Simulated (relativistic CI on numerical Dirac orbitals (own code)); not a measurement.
## Relativistic CI calculation for Ni⁴⁺

System: Ni⁴⁺.
Method: Dirac-Coulomb-Breit CI, KLI orbitals optimised for each configuration, model QED (radiative potential, 1s self-energy scaled to tabulated hydrogen-like ionisation energies), valence Slater integrals scaled by 0.75, one configuration in a parametric crystal field (relativistic CI on numerical Dirac orbitals, in-house).

**Input**
```
atom Ni  Z=28  charge=4  electrons=24
nucleus A=58  rms_radius_fm=3.7757
hamiltonian dirac-coulomb  breit=on  qed=on  c_scale=1
orbitals kli  potential=per-configuration
slater_scale 0.75
correlation none
mixing on
configurations
  [Ar] 3d6
end
crystal_field D3d 10Dq=26000 Dsigma=110 Dtau=320
```

Hardware: 1 CPU thread, shared host.

The program writes its results to a structured record and prints no log; tables and figures of this report are taken from that record.

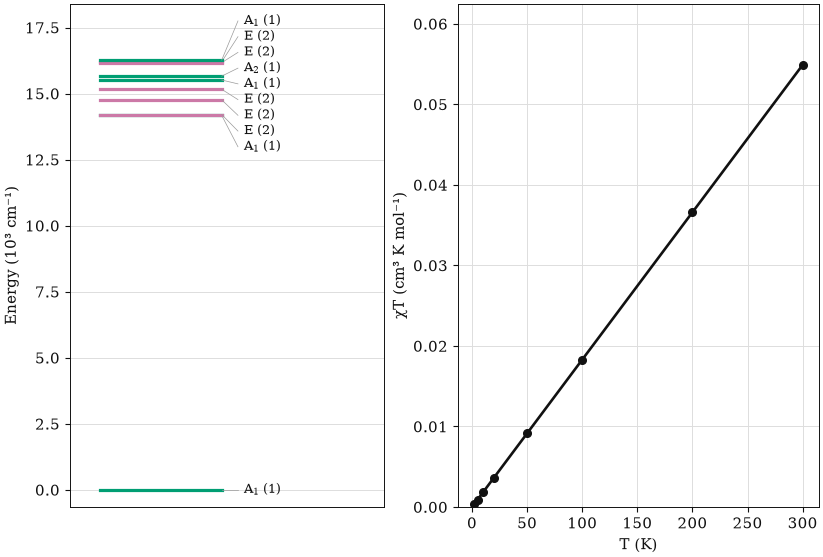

*Ni⁴⁺ (3d⁶) in a field of D3d symmetry with 10Dq = 26,000, Dσ = 110, Dτ = 320 cm⁻¹. Labels give the double-group representation and, in brackets, the degeneracy; the lowest 10 of 141 levels are drawn. One open-shell configuration in a parametric field without covalency; powder susceptibility by Van Vleck's formula.*

The ground level is A₁, a singlet, with total spin S = 0.03 (from expectation values). The next level lies at 14,200 cm⁻¹ (A₁). The field lowers the ground state by 27,500 cm⁻¹ against the free ion. χT is close to 0 cm³ K mol⁻¹ at 2 K, 0.00915 at 50 K and 0.0549 at 300 K, an effective moment of 0.66 μB at room temperature.

**Summary**

```
       quantity      value
        outcome  converged
levels computed        141
```
